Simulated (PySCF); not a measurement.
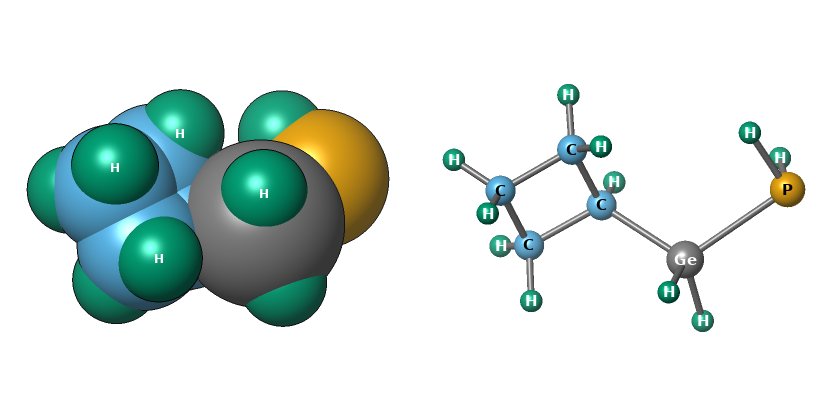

Both panels show the same species.

The computed structure is the end point of a PBE0-D3(BJ)/def2-SVP optimisation. No frequency run is at hand to confirm it as a minimum.

Question: Count the atoms of each element.

Answer: C₄H₁₁GeP, 17 atoms: 4 carbon, 11 hydrogen, 1 germanium and 1 phosphorus.

Question: Give the symmetry (Schoenflies symbol).

Answer: C1.

Time and hardware: the PBE0-D3(BJ)/def2-SVP geometry optimisation behind this (17 atoms in its input) took 67 s on one thread (processor not recorded).
